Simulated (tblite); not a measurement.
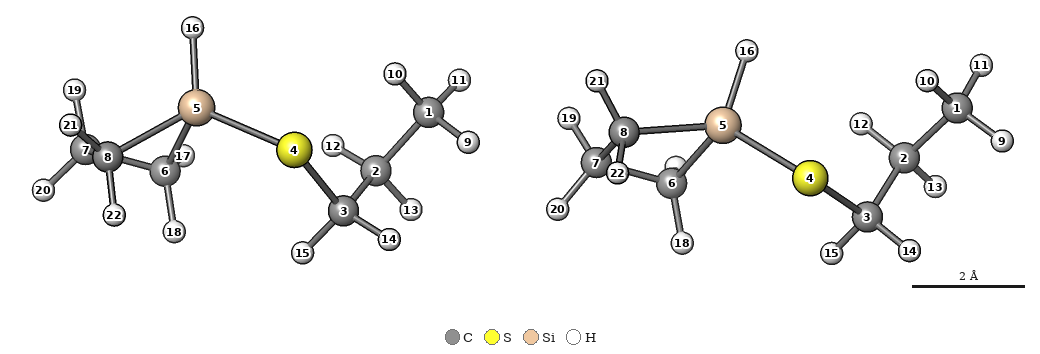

Two geometries of C6H14SSi, drawn at one scale. One is the start of a relaxation, the other its converged end. A ball-and-stick model, seen face on.

All numbers below come from GFN2-xTB geometry optimisation, gas phase in tblite. 

Question: Which of the two is the end point?

Answer: The right one is the relaxed one. The largest move after the best rigid fit is that of H22, 0.95 Å. By element the largest moves are H 0.95 Å, S 0.51 Å, C 0.45 Å, Si 0.39 Å. Some distances before and after: Si5–C6 1.867 → 1.909 Å, C1–H9 1.127 → 1.088 Å, Si5–C8 1.872 → 1.902 Å, C3–H15 1.117 → 1.089 Å. Among the angles between lasting bonds that change: C6–C7–C8 88.1° → 100.1°, C3–S4–Si5 108.7° → 100.7°, C6–Si5–C8 68.7° → 76.6°. Among other motions, torsion angles change about S4–Si5 by about 35°, C6–C7 by about 25°, C7–C8 by about 25°. After 171 geometry steps the energy has fallen by 24.9 kcal/mol. The run took 2.4 s on 1 thread of Intel(R) Xeon(R) Platinum 8488C, with other jobs on the host.
